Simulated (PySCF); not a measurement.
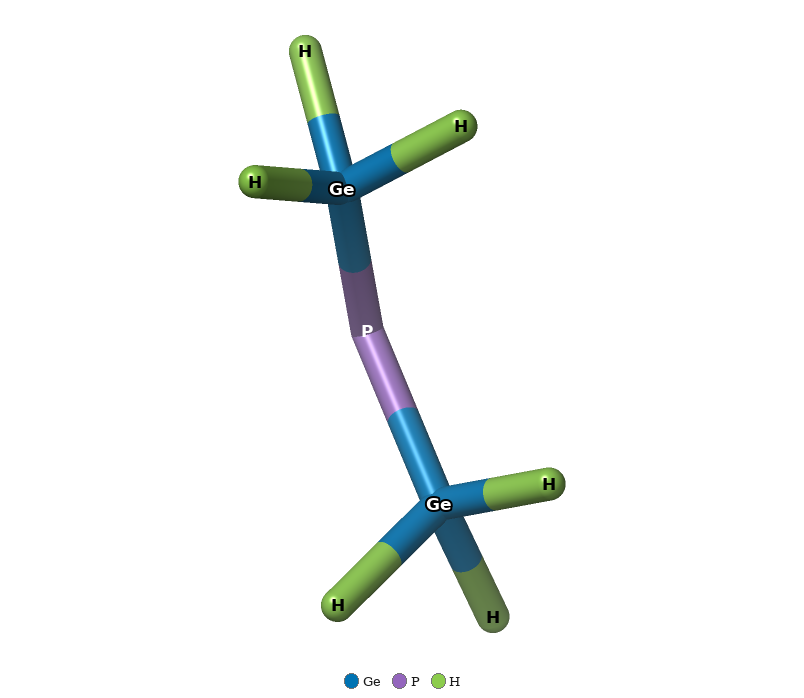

The species has charge −1 and is a spin singlet. Geometry: a distorted geometry made from a computed GFN2-xTB structure, not a minimum. Method: B3LYP/def2-SVPD, gas phase (PySCF 2.14.0).

Computed properties:

The species is Ge2H6P(-) (`[GeH3][P-][GeH3]`).
- HOMO energy (Kohn–Sham orbital): −0.77 eV
- mean static polarisability: 125.8 bohr³

Run time: the TDDFT B3LYP/def2-SVPD run behind this (9 atoms in its input) needed 8.6 s on one thread (processor not recorded).
